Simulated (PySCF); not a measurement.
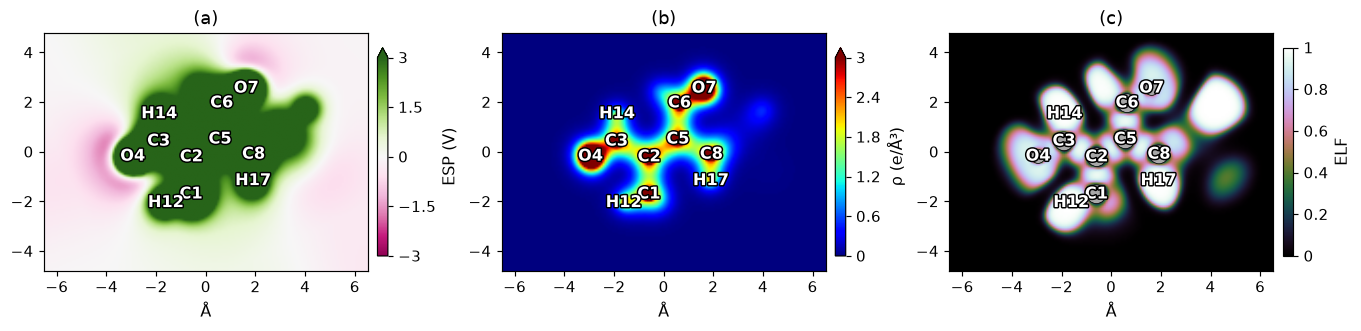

The picture shows: C6H9ClO2Si (SMILES C/C(C=O)=C(/C=O)C[SiH2]Cl). (a) electrostatic potential; (b) electron density; (c) electron localisation function on the plane of atoms C2, C1 and H12. Grey discs cover the atomic cores in the ELF map.

Geometry: GFN2-xTB.

Theory: PBE0/pcSseg-1, SCF density, gas phase, non-relativistic (PySCF 2.14.0).

Input

```
{"job": {"kind": "nmr", "xc": "PBE0", "basis": "pcSseg-1"}, "charge": 0, "multiplicity": 1}
C     -1.859958    -1.173119    -0.569861
C     -1.324696     0.148616    -0.118497
C     -2.238223     1.284556    -0.297686
O     -3.365876     1.187379    -0.715358
C     -0.071614     0.288551     0.393953
C      0.492885     1.552304     0.851714
O      1.690579     1.738327     0.887234
C      0.912724    -0.814372     0.480506
Si     2.647046    -0.247347    -0.152709
Cl     3.346879    -1.981612    -0.990697
H     -1.802570    -1.913296     0.226336
H     -2.897822    -1.050345    -0.871113
H     -1.294401    -1.548045    -1.422945
H     -1.830811     2.272517    -0.022767
H     -0.190732     2.339040     1.199043
H      1.048832    -1.084733     1.530280
H      0.569681    -1.701828    -0.043306
H      2.559322     0.672707    -1.278625
H      3.598950     0.039952     0.907038
```

Run with:

```sh
OMP_NUM_THREADS=1 python probes_run.py task.json out
```

Q: Describe what can be read from this map.

A: The section cuts through C, O and H sites. C–O (1.21 Å): ρ is about 3.3 e/Å³ halfway; the ELF peaks at about 0.85 between the atoms: a short, multiple covalent bond. C–C (1.36 Å): ρ at the midpoint is about 2.2 e/Å³; the ELF peaks at about 0.95 between the atoms; localised, covalent bonding. C–H (1.09 Å): ρ is about 2 e/Å³ halfway; the ELF climbs to about 1 towards the hydrogen, as it does in any bond to H (an ordinary covalent bond to hydrogen). C–C (1.46 Å): ρ at the midpoint is about 1.9 e/Å³; the ELF peaks at about 0.95 between the atoms; localised, covalent bonding. The ELF also peaks beside O4 and O7, away from the bonds: lone-pair regions. Outside the dense part of the molecule the potential is most negative (−1.6 V) near O4.

The PBE0/pcSseg-1 NMR shielding run behind this (19 atoms in its input) took 2.2 min on one thread of Arm Neoverse N1, with a peak memory of 1.1 GiB. The host was shared, so the time is rough.
